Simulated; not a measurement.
**Nb: one candidate structure**

Aim: relax Nb from this start, alpha-boron type (R-3m, No. 166), and see where it ends.

Computed with an electronic-structure code (DFT r2SCAN, scalar-relativistic, plane waves, PAW, unless a step's input says otherwise).

## (1) The structure to begin with

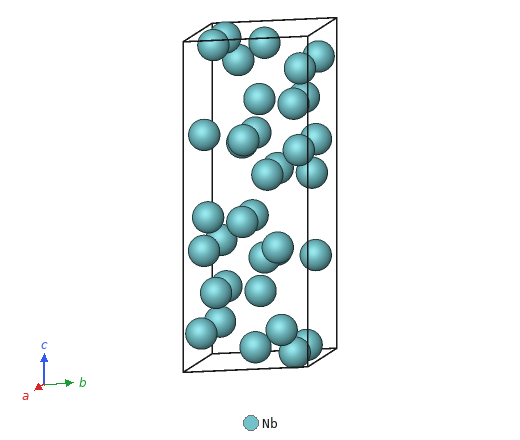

The starting structure, seen slightly off an axis (niobium teal). The cell drawn here is the conventional one.

Coordinates:

```cif
data_structure
_symmetry_space_group_name_H-M 'P 1'
_symmetry_Int_Tables_number 1
_cell_length_a 7.0125
_cell_length_b 7.0125
_cell_length_c 7.0125
_cell_angle_alpha 58.096
_cell_angle_beta 58.096
_cell_angle_gamma 58.096
_cell_volume 233.19
loop_
_atom_site_label
_atom_site_type_symbol
_atom_site_fract_x
_atom_site_fract_y
_atom_site_fract_z
_atom_site_occupancy
Nb1 Nb 0.01019 0.65361 0.01019 1
Nb2 Nb 0.01019 0.01019 0.65361 1
Nb3 Nb 0.65361 0.01019 0.01019 1
Nb4 Nb 0.98981 0.34639 0.98981 1
Nb5 Nb 0.34639 0.98981 0.98981 1
Nb6 Nb 0.98981 0.98981 0.34639 1
Nb7 Nb 0.22118 0.63060 0.22118 1
Nb8 Nb 0.22118 0.22118 0.63060 1
Nb9 Nb 0.63060 0.22118 0.22118 1
Nb10 Nb 0.77882 0.36940 0.77882 1
Nb11 Nb 0.36940 0.77882 0.77882 1
Nb12 Nb 0.77882 0.77882 0.36940 1
```

## (2) Probe: one point at the start

File input.yaml:

```yaml
crystal:
  lattice:
    - [3.4048582722, 1.96579584, 5.8066526585]
    - [-3.4048582722, 1.96579584, 5.8066526585]
    - [0.0, -3.93159168, 5.8066526585]
  atoms:
    - { symbol: Nb, position: [0.01019, 0.65361, 0.01019] }
    - { symbol: Nb, position: [0.01019, 0.01019, 0.65361] }
    - { symbol: Nb, position: [0.65361, 0.01019, 0.01019] }
    - { symbol: Nb, position: [0.98981, 0.34639, 0.98981] }
    - { symbol: Nb, position: [0.34639, 0.98981, 0.98981] }
    - { symbol: Nb, position: [0.98981, 0.98981, 0.34639] }
    - { symbol: Nb, position: [0.22118, 0.6306, 0.22118] }
    - { symbol: Nb, position: [0.22118, 0.22118, 0.6306] }
    - { symbol: Nb, position: [0.6306, 0.22118, 0.22118] }
    - { symbol: Nb, position: [0.77882, 0.3694, 0.77882] }
    - { symbol: Nb, position: [0.3694, 0.77882, 0.77882] }
    - { symbol: Nb, position: [0.77882, 0.77882, 0.3694] }
basis:
  ecutwfc: 500
kpoints:
  mp_grid: { grid: [3, 3, 3] }
hamiltonian:
  xc: r2scan
scf:
  occupations: { method: gaussian, width: 0.1 }
  lower_state_search: "off"
output:
  forces: true
  stress: true
  eigenvalues: true
```

The log of the run, cut to the lines that bear on the results:

```text
[...]
SCF converged after 9 iterations
Free energy (F): -54735.767707 eV
[...]
E sigma→0 (E₀):  -54735.739530 eV
Entropy (-TS):   -0.056355 eV (-4.696 meV/atom)
Fermi energy:    16.259266 eV
[...]
--- Forces (eV/Å), atoms counted from 1 ---
  atom   1  Nb     2.45259389    -1.41600574    -0.55829055
  atom   2  Nb    -0.00000000     2.83201148    -0.55829055
  atom   3  Nb    -2.45259389    -1.41600574    -0.55829055
  atom   4  Nb    -2.45259389     1.41600574     0.55829055
  atom   5  Nb     2.45259389     1.41600574     0.55829055
  atom   6  Nb    -0.00000000    -2.83201148     0.55829055
  atom   7  Nb     3.26567565    -1.88543871     1.06436450
  atom   8  Nb     0.00000000     3.77087743     1.06436450
[...]
--- Stress (GPa, compression-positive) ---
       42.737266       0.000000       0.000000
        0.000000      42.737266      -0.000000
        0.000000      -0.000000      46.975107
  P = ⅓ Tr σ = 44.1499 GPa (441.499 kbar)
--- Band table (eV; the first three rows and the last of 6) ---
[...]
```

It took 5.5 s on 4 threads of an x86-64 CPU, shared host; peak memory 1.6 GiB.

Read-out: pressure 44.1 GPa, largest force 3.92 eV/Å, gap on this mesh none (metal). Stress or forces are large, so a loose relaxation on a coarse mesh comes first.

(Continued in part 2 of 4.)
